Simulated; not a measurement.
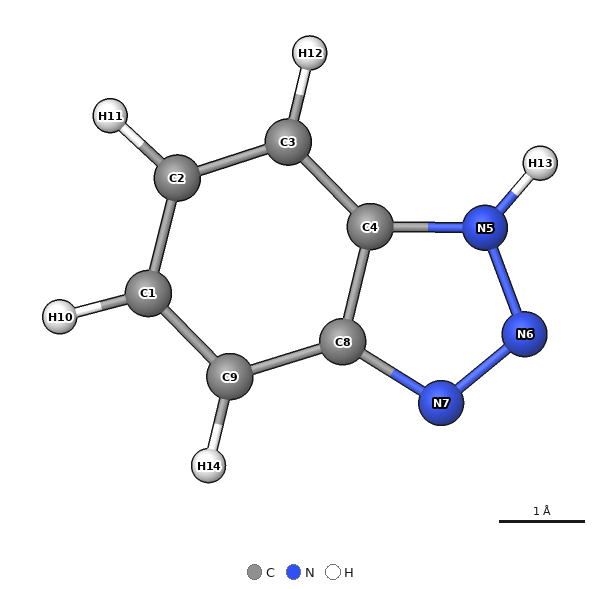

Figure 1. The starting structure (ball-and-stick view, seen on its broad side; atoms are numbered from 1 in the order of the input). Bond lengths as drawn: C–C 1.38 to 1.41 Å, C–H 1.08 Å, C–N 1.35 to 1.37 Å, H–N 1.00 Å and N–N 1.28 to 1.34 Å.

# C$_{6}$H$_{5}$N$_{3}$: geometry relaxation

C$_{6}$H$_{5}$N$_{3}$, computed with HF/6-31G*, RHF.

The geometry comes from this level: PBE0-D4/def2-TZVP. Figures and captions count atoms from 1; the log counts them from 0 in places.

**Input**
```yaml
crystal:
  periodic: [false, false, false]
  atoms:
    - symbol: C
      position_ang: [-0.379890, -1.702040, -0.661110]
    - symbol: C
      position_ang: [0.924140, -1.497560, -0.172080]
    - symbol: C
      position_ang: [1.330740, -0.286120, 0.342800]
    - symbol: C
      position_ang: [0.375500, 0.728760, 0.352340]
    - symbol: "N"
      position_ang: [0.361870, 2.022000, 0.756260]
    - symbol: N
      position_ang: [-0.840950, 2.580800, 0.541220]
    - symbol: "N"
      position_ang: [-1.617780, 1.713310, 0.014440]
    - symbol: C
      position_ang: [-0.924550, 0.538340, -0.130950]
    - symbol: C
      position_ang: [-1.318490, -0.695620, -0.648810]
    - symbol: H
      position_ang: [-0.643040, -2.676600, -1.054510]
    - symbol: H
      position_ang: [1.628790, -2.320500, -0.202590]
    - symbol: H
      position_ang: [2.336470, -0.138800, 0.716680]
    - symbol: H
      position_ang: [1.091280, 2.576540, 1.168810]
    - symbol: H
      position_ang: [-2.324120, -0.842490, -1.022510]
basis:
  gaussian:
    orbitals: "6-31G*"
hamiltonian:
  xc: hf
relax:
  f_tol: 0.002
output: {orbitals: {seedname: orbitals}}
```

Command:
```bash
dft run job.yaml --threads 1 --pin off --max-ram 3480MiB --events-out events.jsonl --progress --plain --runs-dir runs
```

**The program's output**
```
The last accepted step is kept in runs//last_step.txt (removed where the run ends without a failure and the disk answers)
Functional definition: HF
  name "HF"
  exchange = exact_x
  correlation = 0
1642 factors; integrals over basis functions are off by at most 3.4e-4 eV
mean field evaluation 1: about -10701.4657 eV, gradient 3.5e1 eV
mean field evaluation 2: about -10701.6603 eV, gradient 3.5e1 eV
mean field evaluation 4: about -10705.3500 eV, gradient 7.9e0 eV
mean field evaluation 8: about -10705.5164 eV, gradient 2.7e-1 eV
mean field -10705.51703579 eV, -393.4204946053 hartree, gradient 1.7e-5 eV, S^2 0.000000; 0 other end points of the search recorded, 0 dependent functions left out
the calculation of the forces begins
reference -10705.51703579 eV, -393.4204946053 hartree; 31, 31 occupied and 114, 114 virtual orbitals, 1642 factors
relax step   1: F+E_penalty+E_count = -10705.51703579 eV  Δ(F+E_penalty+E_count) = +0.000e0 eV  max|allowed force component| = 1.504e0 eV/Å  Δτ_max = 0.0000 Å  (41 SCF iters, accepted)
these checks for a lower state are left out or cut short: starts, cluster_reference, orbital_swaps, neighbouring_geometries, increment
1642 factors; integrals over basis functions are off by at most 3.3e-4 eV
mean field evaluation 16: about -10705.5559 eV, gradient 5.8e-1 eV
mean field -10705.55668378 eV, -393.4219516421 hartree, gradient 3.7e-5 eV, S^2 0.000000; 0 other end points of the search recorded, 0 dependent functions left out
the calculation of the forces begins
reference -10705.55668378 eV, -393.4219516421 hartree; 31, 31 occupied and 114, 114 virtual orbitals, 1642 factors
relax step   2: F+E_penalty+E_count = -10705.55668378 eV  Δ(F+E_penalty+E_count) = -3.965e-2 eV  max|allowed force component| = 4.768e-1 eV/Å  Δτ_max = 0.0152 Å  (41 SCF iters, accepted)
these checks for a lower state are left out or cut short: starts, cluster_reference, orbital_swaps, neighbouring_geometries, increment
1642 factors; integrals over basis functions are off by at most 3.3e-4 eV
mean field -10705.56128409 eV, -393.4221207001 hartree, gradient 3.5e-5 eV, S^2 0.000000; 0 other end points of the search recorded, 0 dependent functions left out
the calculation of the forces begins
reference -10705.56128409 eV, -393.4221207001 hartree; 31, 31 occupied and 114, 114 virtual orbitals, 1642 factors
relax step   3: F+E_penalty+E_count = -10705.56128409 eV  Δ(F+E_penalty+E_count) = -4.600e-3 eV  max|allowed force component| = 7.154e-2 eV/Å  Δτ_max = 0.0052 Å  (41 SCF iters, accepted)
these checks for a lower state are left out or cut short: starts, cluster_reference, orbital_swaps, neighbouring_geometries, increment
1642 factors; integrals over basis functions are off by at most 3.3e-4 eV
mean field evaluation 32: about -10705.5615 eV, gradient 1.4e-5 eV
mean field -10705.56145092 eV, -393.4221268312 hartree, gradient 1.5e-5 eV, S^2 0.000000; 0 other end points of the search recorded, 0 dependent functions left out
the calculation of the forces begins
reference -10705.56145092 eV, -393.4221268312 hartree; 31, 31 occupied and 114, 114 virtual orbitals, 1642 factors
relax step   4: F+E_penalty+E_count = -10705.56145092 eV  Δ(F+E_penalty+E_count) = -1.668e-4 eV  max|allowed force component| = 2.063e-2 eV/Å  Δτ_max = 0.0009 Å  (32 SCF iters, accepted)
these checks for a lower state are left out or cut short: starts, cluster_reference, orbital_swaps, neighbouring_geometries, increment
1642 factors; integrals over basis functions are off by at most 3.3e-4 eV
mean field -10705.56146779 eV, -393.4221274509 hartree, gradient 1.3e-5 eV, S^2 0.000000; 0 other end points of the search recorded, 0 dependent functions left out
the calculation of the forces begins
reference -10705.56146779 eV, -393.4221274509 hartree; 31, 31 occupied and 114, 114 virtual orbitals, 1642 factors
relax step   5: F+E_penalty+E_count = -10705.56146779 eV  Δ(F+E_penalty+E_count) = -1.686e-5 eV  max|allowed force component| = 4.197e-3 eV/Å  Δτ_max = 0.0007 Å  (31 SCF iters, accepted)
these checks for a lower state are left out or cut short: starts, cluster_reference, orbital_swaps, neighbouring_geometries, increment
1642 factors; integrals over basis functions are off by at most 3.3e-4 eV
mean field -10705.56146930 eV, -393.4221275067 hartree, gradient 5.1e-5 eV, S^2 0.000000; 0 other end points of the search recorded, 0 dependent functions left out
the calculation of the forces begins
reference -10705.56146930 eV, -393.4221275067 hartree; 31, 31 occupied and 114, 114 virtual orbitals, 1642 factors
relax step   6: F+E_penalty+E_count = -10705.56146930 eV  Δ(F+E_penalty+E_count) = -1.519e-6 eV  max|allowed force component| = 2.311e-3 eV/Å  Δτ_max = 0.0003 Å  (26 SCF iters, accepted)
these checks for a lower state are left out or cut short: starts, cluster_reference, orbital_swaps, neighbouring_geometries, increment
1642 factors; integrals over basis functions are off by at most 3.3e-4 eV
mean field -10705.56146945 eV, -393.4221275120 hartree, gradient 3.0e-5 eV, S^2 0.000000; 0 other end points of the search recorded, 0 dependent functions left out
the calculation of the forces begins
reference -10705.56146945 eV, -393.4221275120 hartree; 31, 31 occupied and 114, 114 virtual orbitals, 1642 factors
relax step   7: F+E_penalty+E_count = -10705.56146945 eV  Δ(F+E_penalty+E_count) = -1.418e-7 eV  max|allowed force component| = 5.154e-4 eV/Å  Δτ_max = 0.0001 Å  (25 SCF iters, accepted)
```

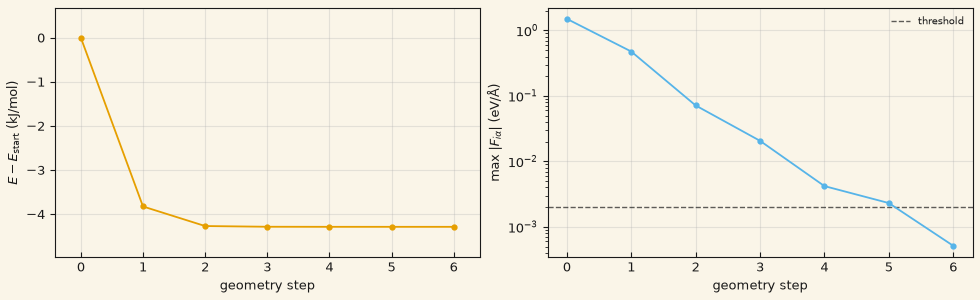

Figure 2. Progress of the relaxation, step by step (the first geometry is step 0 here and step 1 in the log).

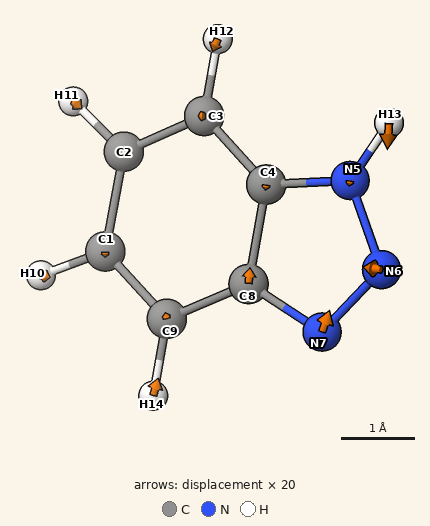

Figure 3. The starting structure with the displacements as orange arrows, magnified 20 times (ball-and-stick view, seen at a tilt). The two geometries are laid on each other by the best rigid fit. H13 moves most after the best rigid fit: 0.019 Å. Largest moves by element: H 0.019 Å, N 0.017 Å, C 0.012 Å. Among the contacts that change: N6–N7 1.278 → 1.253 Å, C4–C8 1.400 → 1.384 Å, N5–H13 1.005 → 0.993 Å, N5–N6 1.344 → 1.332 Å. After 6 geometry steps the energy has fallen by 4.29 kJ/mol. Largest force component: 1.5 eV/Å at the start, 0.00052 eV/Å at the end. (Atoms are counted from 1 in the order of the input.)

```
1642 factors; integrals over basis functions are off by at most 3.3e-4 eV
mean field -10705.56146945 eV, -393.4221275120 hartree, gradient 3.0e-5 eV, S^2 0.000000; 1 other end points of the search recorded, 0 dependent functions left out
the calculation of the forces begins
reference -10705.56146945 eV, -393.4221275120 hartree; 31, 31 occupied and 114, 114 virtual orbitals, 1642 factors
Total energy: -10705.56146945 eV, -393.4221275120 hartree
Atom 0 at    -0.384314    -1.701957    -0.662525 Å, force    -0.000371     0.000032    -0.000050 eV/Å
Atom 1 at     0.925684    -1.495457    -0.170907 Å, force     0.000214     0.000084     0.000016 eV/Å
Atom 2 at     1.330887    -0.291265     0.341228 Å, force    -0.000403     0.000141     0.000004 eV/Å
Atom 3 at     0.371338     0.728368     0.350891 Å, force     0.000378    -0.000078    -0.000306 eV/Å
Atom 4 at     0.357722     2.021506     0.754768 Å, force    -0.000345     0.000241     0.000125 eV/Å
Atom 5 at    -0.838362     2.565888     0.537356 Å, force     0.000257     0.000358     0.000036 eV/Å
Atom 6 at    -1.603145     1.718518     0.020847 Å, force     0.000478    -0.000042     0.000215 eV/Å
Atom 7 at    -0.913245     0.538806    -0.127109 Å, force    -0.000515    -0.000357    -0.000009 eV/Å
Atom 8 at    -1.313918    -0.697191    -0.647813 Å, force     0.000417    -0.000371    -0.000152 eV/Å
Atom 9 at    -0.644869    -2.668727    -1.052649 Å, force    -0.000058    -0.000075     0.000056 eV/Å
Atom 10 at     1.623225    -2.313074    -0.202035 Å, force    -0.000003     0.000050    -0.000046 eV/Å
Atom 11 at     2.327896    -0.142576     0.712676 Å, force     0.000111     0.000030     0.000119 eV/Å
Atom 12 at     1.073209     2.576354     1.162835 Å, force    -0.000095    -0.000073    -0.000002 eV/Å
Atom 13 at    -2.312139    -0.839173    -1.017572 Å, force    -0.000065     0.000058    -0.000007 eV/Å
Dipole moment:     0.747099    -0.388677     0.120429 e Å
```

**Trajectory as extended XYZ (Å, eV, eV/Å), 7 frames, from step=1 to step=7**
```
14
Properties=species:S:1:pos:R:3:forces:R:3 step=1 energy=-10705.51704
C    -0.3799   -1.7020   -0.6611   -0.4025  -0.1880  -0.1903
C     0.9241   -1.4976   -0.1721    0.3903   0.0494   0.1425
C     1.3307   -0.2861    0.3428    0.3301  -0.3100   0.0096
C     0.3755    0.7288    0.3523   -0.6817   0.1758  -0.1664
N     0.3619    2.0220    0.7563   -0.1370   0.4729   0.1048
N    -0.8409    2.5808    0.5412   -0.3868  -1.5038  -0.6008
N    -1.6178    1.7133    0.0144    1.0479   1.0946   0.6867
C    -0.9245    0.5383   -0.1310    0.5721   0.2446   0.2636
C    -1.3185   -0.6956   -0.6488   -0.1515  -0.2931  -0.1420
H    -0.6430   -2.6766   -1.0545    0.0786   0.3023   0.1211
H     1.6288   -2.3205   -0.2026   -0.2191   0.2546   0.0091
H     2.3365   -0.1388    0.7167   -0.3134  -0.0364  -0.1135
H     1.0913    2.5765    1.1688   -0.4527  -0.2924  -0.2397
H    -2.3241   -0.8425   -1.0225    0.3256   0.0295   0.1153
14
Properties=species:S:1:pos:R:3:forces:R:3 step=2 energy=-10705.55668
C    -0.3816   -1.7013   -0.6614   -0.2040  -0.0205  -0.0730
C     0.9244   -1.4961   -0.1715    0.1734   0.0855   0.0836
C     1.3308   -0.2885    0.3420    0.1086  -0.1877  -0.0240
C     0.3741    0.7280    0.3516   -0.3553   0.0686  -0.0939
N     0.3582    2.0199    0.7544   -0.0253   0.1907   0.0520
N    -0.8395    2.5696    0.5381   -0.1041  -0.4768  -0.1844
N    -1.6069    1.7158    0.0188    0.2509   0.4009   0.2082
C    -0.9175    0.5393   -0.1284    0.2898   0.0029   0.0952
C    -1.3149   -0.6952   -0.6475   -0.0152  -0.1367  -0.0480
H    -0.6446   -2.6690   -1.0526    0.0234   0.0630   0.0275
H     1.6242   -2.3140   -0.2020   -0.0467   0.0491   0.0003
H     2.3299   -0.1417    0.7136   -0.0674  -0.0032  -0.0230
H     1.0776    2.5731    1.1633   -0.0931  -0.0416  -0.0435
H    -2.3142   -0.8398   -1.0184    0.0651   0.0058   0.0230
14
Properties=species:S:1:pos:R:3:forces:R:3 step=3 energy=-10705.56128
C    -0.3837   -1.7017   -0.6622   -0.0456   0.0205  -0.0082
C     0.9253   -1.4955   -0.1710    0.0311   0.0316   0.0198
C     1.3309   -0.2906    0.3414    0.0002  -0.0408  -0.0128
C     0.3720    0.7285    0.3511   -0.0633  -0.0075  -0.0231
N     0.3571    2.0210    0.7544    0.0364   0.0229   0.0192
N    -0.8387    2.5655    0.5371    0.0219   0.0205   0.0135
N    -1.6026    1.7179    0.0208   -0.0715   0.0211  -0.0166
C    -0.9138    0.5392   -0.1272    0.0708  -0.0400   0.0105
C    -1.3138   -0.6964   -0.6475    0.0129  -0.0348  -0.0069
H    -0.6459   -2.6677   -1.0526    0.0065  -0.0090  -0.0007
H     1.6236   -2.3122   -0.2017    0.0002  -0.0090  -0.0027
H     2.3281   -0.1433    0.7125    0.0050   0.0067   0.0038
H     1.0730    2.5751    1.1624    0.0025   0.0134   0.0051
H    -2.3116   -0.8397   -1.0176   -0.0071   0.0044  -0.0009
14
Properties=species:S:1:pos:R:3:forces:R:3 step=4 energy=-10705.56145
C    -0.3842   -1.7019   -0.6625   -0.0078   0.0033  -0.0017
C     0.9256   -1.4953   -0.1709    0.0066   0.0032   0.0036
C     1.3308   -0.2911    0.3412    0.0008  -0.0062  -0.0017
C     0.3714    0.7285    0.3509   -0.0124  -0.0017  -0.0045
N     0.3575    2.0215    0.7547    0.0120  -0.0001   0.0038
N    -0.8385    2.5659    0.5373    0.0050   0.0034   0.0029
N    -1.6030    1.7183    0.0209   -0.0206   0.0094  -0.0039
C    -0.9134    0.5390   -0.1271    0.0155  -0.0123   0.0010
C    -1.3138   -0.6970   -0.6477   -0.0002  -0.0051  -0.0015
H    -0.6456   -2.6683   -1.0527    0.0046  -0.0042   0.0002
H     1.6236   -2.3125   -0.2017   -0.0012  -0.0043  -0.0019
H     2.3279   -0.1431    0.7125    0.0017   0.0042   0.0018
H     1.0733    2.5758    1.1627   -0.0005   0.0063   0.0018
H    -2.3118   -0.8398   -1.0177   -0.0033   0.0040   0.0002
14
Properties=species:S:1:pos:R:3:forces:R:3 step=5 energy=-10705.56147
C    -0.3843   -1.7020   -0.6626   -0.0006   0.0042   0.0016
C     0.9257   -1.4955   -0.1709   -0.0018   0.0024  -0.0007
C     1.3309   -0.2912    0.3412   -0.0020  -0.0005  -0.0007
C     0.3713    0.7285    0.3509    0.0032  -0.0027   0.0001
N     0.3577    2.0216    0.7548    0.0023  -0.0032  -0.0001
N    -0.8384    2.5660    0.5374   -0.0005   0.0005  -0.0003
N    -1.6032    1.7186    0.0209    0.0004   0.0008   0.0006
C    -0.9133    0.5389   -0.1271   -0.0023  -0.0026  -0.0015
C    -1.3139   -0.6972   -0.6478    0.0032  -0.0022   0.0001
H    -0.6451   -2.6687   -1.0527    0.0012  -0.0005   0.0002
H     1.6235   -2.3129   -0.2020   -0.0010  -0.0008  -0.0003
H     2.3279   -0.1427    0.7127   -0.0002   0.0012   0.0004
H     1.0734    2.5762    1.1628   -0.0016   0.0021   0.0002
H    -2.3121   -0.8394   -1.0176   -0.0004   0.0013   0.0003
14
Properties=species:S:1:pos:R:3:forces:R:3 step=6 energy=-10705.56147
C    -0.3843   -1.7020   -0.6625    0.0015  -0.0008  -0.0004
C     0.9257   -1.4954   -0.1709   -0.0005  -0.0008   0.0001
C     1.3309   -0.2913    0.3412    0.0008   0.0001   0.0000
C     0.3714    0.7284    0.3509   -0.0023   0.0005   0.0001
N     0.3577    2.0215    0.7548    0.0005  -0.0003  -0.0004
N    -0.8383    2.5659    0.5373   -0.0006  -0.0006   0.0003
N    -1.6031    1.7185    0.0209   -0.0006  -0.0002  -0.0007
C    -0.9133    0.5388   -0.1271    0.0020   0.0009   0.0002
C    -1.3139   -0.6972   -0.6479   -0.0014   0.0013   0.0006
H    -0.6449   -2.6688   -1.0526    0.0002   0.0003   0.0000
H     1.6233   -2.3130   -0.2021   -0.0002   0.0000   0.0000
H     2.3279   -0.1425    0.7127   -0.0001  -0.0003  -0.0002
H     1.0732    2.5763    1.1628    0.0006   0.0002   0.0002
H    -2.3121   -0.8391   -1.0176    0.0002  -0.0003   0.0001
14
Properties=species:S:1:pos:R:3:forces:R:3 step=7 energy=-10705.56147
C    -0.3843   -1.7020   -0.6625   -0.0004   0.0000  -0.0001
C     0.9257   -1.4955   -0.1709    0.0002   0.0001   0.0000
C     1.3309   -0.2913    0.3412   -0.0004   0.0001   0.0000
C     0.3713    0.7284    0.3509    0.0004  -0.0001  -0.0003
N     0.3577    2.0215    0.7548   -0.0003   0.0002   0.0001
N    -0.8384    2.5659    0.5374    0.0003   0.0004   0.0000
N    -1.6031    1.7185    0.0208    0.0005   0.0000   0.0002
C    -0.9132    0.5388   -0.1271   -0.0005  -0.0004   0.0000
C    -1.3139   -0.6972   -0.6478    0.0004  -0.0004  -0.0002
H    -0.6449   -2.6687   -1.0526   -0.0001  -0.0001   0.0001
H     1.6232   -2.3131   -0.2020    0.0000   0.0001   0.0000
H     2.3279   -0.1426    0.7127    0.0001   0.0000   0.0001
H     1.0732    2.5764    1.1628   -0.0001  -0.0001   0.0000
H    -2.3121   -0.8392   -1.0176   -0.0001   0.0001   0.0000
```

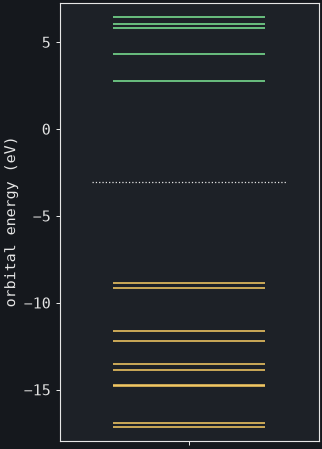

Figure 4. Orbital energies near the frontier; the dotted line parts filled from empty levels, and levels within 0.02 eV of each other stand side by side. Highest filled −8.88 eV, lowest empty 2.79 eV, 11.67 eV apart.

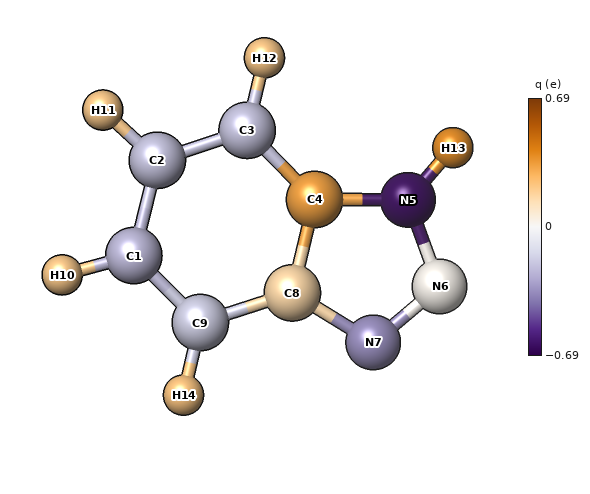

Figure 5. Mulliken charges, as the colour of each atom (ball-and-stick view, seen on its broad side; atoms are numbered from 1 in the order of the input). By element: C −0.23 to +0.35, N −0.66 to +0.03 and H +0.21 to +0.41 e.

**Key numbers**

- outcome: converged
- total energy: −393.422128 hartree
- basis functions: 145
- largest force: 0.001 eV/Å
- SCF solution under orbital rotations: stable
- HOMO: −8.88 eV
- LUMO: 2.79 eV
- dipole moment: 4.09 D
- hardware: 1 thread of Intel Xeon (Sapphire Rapids), 64 GiB of memory available, shared host
- wall time: 41 s
- peak memory: 0.41 GiB
